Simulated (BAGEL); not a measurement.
**GeNH4Cl (SMILES [NH2][GeH2][Cl]) at HF/STO-3G (density fitting with qzvpp-jkfit)**

Aim: the energy change on altering one bond length of GeNH4Cl at HF/STO-3G (density fitting with qzvpp-jkfit), from 2 runs. 

Program for the calculation: BAGEL 1.2.2.

2 further runs of the same task are left out: 1 that didn't finish, 1 set aside as unsound or not needed.

### 1 The system as given

The species is GeNH4Cl (7 atoms), meant as a singlet with charge 0. As SMILES, `[NH2][GeH2][Cl]`. The shape is that of a PBE0-D4/def2-TZVP optimisation. This is one conformer, not always the lowest.

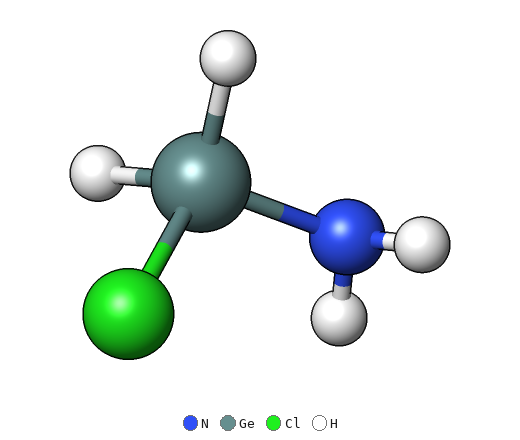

Viewed from a chosen angle; nitrogen blue, germanium teal, chlorine green, hydrogen white.

### 2 The energy at HF/STO-3G (density fitting with qzvpp-jkfit)

Input file input.json:

```json
{ "bagel": [

{
  "title": "molecule",
  "basis": "sto-3g",
  "df_basis": "qzvpp-jkfit",
  "angstrom": true,
  "geometry": [
    { "atom": "N", "xyz": [   -0.792900,    0.515500,   -0.722700 ] },
    { "atom": "Ge", "xyz": [    0.579900,    0.003300,    0.353200 ] },
    { "atom": "Cl", "xyz": [    0.394500,   -2.054600,    1.034500 ] },
    { "atom": "H", "xyz": [   -1.700900,    0.526800,   -0.279600 ] },
    { "atom": "H", "xyz": [   -0.858900,    0.014700,   -1.597700 ] },
    { "atom": "H", "xyz": [    0.559300,    0.864900,    1.617200 ] },
    { "atom": "H", "xyz": [    1.880200,    0.061300,   -0.450600 ] }
  ]
},
{ "title": "hf" },
{ "title": "print", "file": "orbitals.molden", "orbitals": true }

]}
```

Started as:

```
$ BAGEL_NUM_THREADS=1 BAGEL input.json > input.out
```

Standard output:

```text
* using 1 threads per process

  ===============================================================
  ===============================================================

  *** Geometry ***

  { "atom" : "N", "xyz" : [     -1.498364,      0.974154,     -1.365705 ] },
  { "atom" : "Ge", "xyz" : [      1.095852,      0.006236,      0.667451 ] },
  { "atom" : "Cl", "xyz" : [      0.745497,     -3.882631,      1.954922 ] },
  { "atom" : "H", "xyz" : [     -3.214235,      0.995508,     -0.528367 ] },
  { "atom" : "H", "xyz" : [     -1.623086,      0.027779,     -3.019215 ] },
  { "atom" : "H", "xyz" : [      1.056924,      1.634424,      3.056065 ] },
  { "atom" : "H", "xyz" : [      3.553063,      0.115840,     -0.851511 ] },

  Number of auxiliary basis functions:      543

  Since a DF basis is specified, we compute 2- and 3-index integrals:
    o Being stored without compression. Storage requirement is 0.006 GB

  Number of basis functions:       36
  Number of electrons      :       60

    * METHOD: MOLECULE                             0.19

  *** RHF ***

  === Nuclear Repulsion ===
   274.8234797802

      * DIIS with orbital gradients will be used.

  === RHF iteration (sto-3g) ===
      0      -2562.43920516          0.00779924           0.03
      1      -2562.47638846          0.00185463           0.03
      2      -2562.47876303          0.00059939           0.03
      3      -2562.47907772          0.00011942           0.03
      4      -2562.47909672          0.00002670           0.03
      5      -2562.47909767          0.00000510           0.03
      6      -2562.47909771          0.00000092           0.03
      7      -2562.47909771          0.00000020           0.03
      8      -2562.47909771          0.00000004           0.03
      9      -2562.47909771          0.00000001           0.03
    * SCF iteration converged.

    * Permanent dipole moment:
           (    0.087266,    -0.774701,     0.356897) a.u.

    * METHOD: HF                                   0.43

    * METHOD: PRINT                                0.00

  ===============================================================
```

Wall time 0.78 s (1 thread of Arm Neoverse V2, shared host).

### 3 The distorted shape, same level

Input file hf.json:

```json
{ "bagel": [

{
  "title": "molecule",
  "basis": "sto-3g",
  "df_basis": "qzvpp-jkfit",
  "angstrom": true,
  "geometry": [
    { "atom": "N", "xyz": [      -1.443071,       0.486499,      -0.320787 ] },
    { "atom": "Ge", "xyz": [      -0.070271,      -0.025701,       0.755113 ] },
    { "atom": "Cl", "xyz": [      -0.255671,      -2.083601,       1.436413 ] },
    { "atom": "H", "xyz": [      -2.351071,       0.497799,       0.122313 ] },
    { "atom": "H", "xyz": [      -1.509071,      -0.014301,      -1.195787 ] },
    { "atom": "H", "xyz": [      -0.090871,       0.835899,       2.019113 ] },
    { "atom": "H", "xyz": [       1.880200,       0.061300,      -0.450600 ] }
  ]
},

{ "title": "hf" },

{ "title": "print", "file": "orbitals.molden", "orbitals": true }

]}
```

Started as:

```
$ BAGEL_NUM_THREADS=1 BAGEL hf.json > hf.out
```

Standard output:

```text
* using 1 threads per process

  ===============================================================
  ===============================================================

  *** Geometry ***

  { "atom" : "N", "xyz" : [     -2.727009,      0.919350,     -0.606200 ] },
  { "atom" : "Ge", "xyz" : [     -0.132793,     -0.048568,      1.426957 ] },
  { "atom" : "Cl", "xyz" : [     -0.483148,     -3.937435,      2.714427 ] },
  { "atom" : "H", "xyz" : [     -4.442880,      0.940704,      0.231138 ] },
  { "atom" : "H", "xyz" : [     -2.851731,     -0.027025,     -2.259710 ] },
  { "atom" : "H", "xyz" : [     -0.171721,      1.579620,      3.815571 ] },
  { "atom" : "H", "xyz" : [      3.553063,      0.115840,     -0.851511 ] },

  Number of auxiliary basis functions:      543

  Since a DF basis is specified, we compute 2- and 3-index integrals:
    o Being stored without compression. Storage requirement is 0.006 GB

  Number of basis functions:       36
  Number of electrons      :       60

    * METHOD: MOLECULE                             0.20

  *** RHF ***

  === Nuclear Repulsion ===
   270.2928112203

      * DIIS with orbital gradients will be used.

  === RHF iteration (sto-3g) ===
      0      -2562.27879185          0.00934375           0.03
      1      -2562.33155903          0.00220325           0.03
      2      -2562.33473297          0.00062121           0.03
      3      -2562.33509739          0.00012356           0.03
      4      -2562.33511395          0.00004003           0.03
      5      -2562.33511593          0.00000870           0.03
      6      -2562.33511604          0.00000215           0.03
      7      -2562.33511604          0.00000052           0.03
      8      -2562.33511604          0.00000009           0.03
      9      -2562.33511604          0.00000003           0.03
     10      -2562.33511604          0.00000001           0.03
    * SCF iteration converged.

    * Permanent dipole moment:
           (    0.200169,    -0.741417,     0.298320) a.u.

    * METHOD: HF                                   0.45

    * METHOD: PRINT                                0.00

  ===============================================================
```

Wall time 0.82 s (1 thread of Arm Neoverse V2, shared host).

### 4 Summary of results

At HF/STO-3G (density fitting with qzvpp-jkfit):

| quantity | value |
| --- | --- |
| first shape: total energy | -2562.47910 Eh |
| first shape: dipole moment | 2.18 D |
| first shape: HOMO energy | -9.05 eV |
| first shape: LUMO energy | 8.72 eV |
| first shape: HOMO–LUMO gap | 17.77 eV |
| distorted shape: total energy | -2562.33512 Eh |
| distorted shape: dipole moment | 2.09 D |
| distorted shape: HOMO energy | -8.27 eV |
| distorted shape: LUMO energy | 4.94 eV |
| distorted shape: HOMO–LUMO gap | 13.22 eV |
| energy change with the Ge2–H7 bond stretched from 1.530 to 2.295 Å | 3.918 eV |

**Reading.** With the Ge2–H7 bond stretched from 1.530 to 2.295 Å the energy rises by 3.92 eV (378 kJ/mol). The first shape isn't relaxed at this level, so the change isn't measured from a minimum. The minimal basis adds a large error of its own.
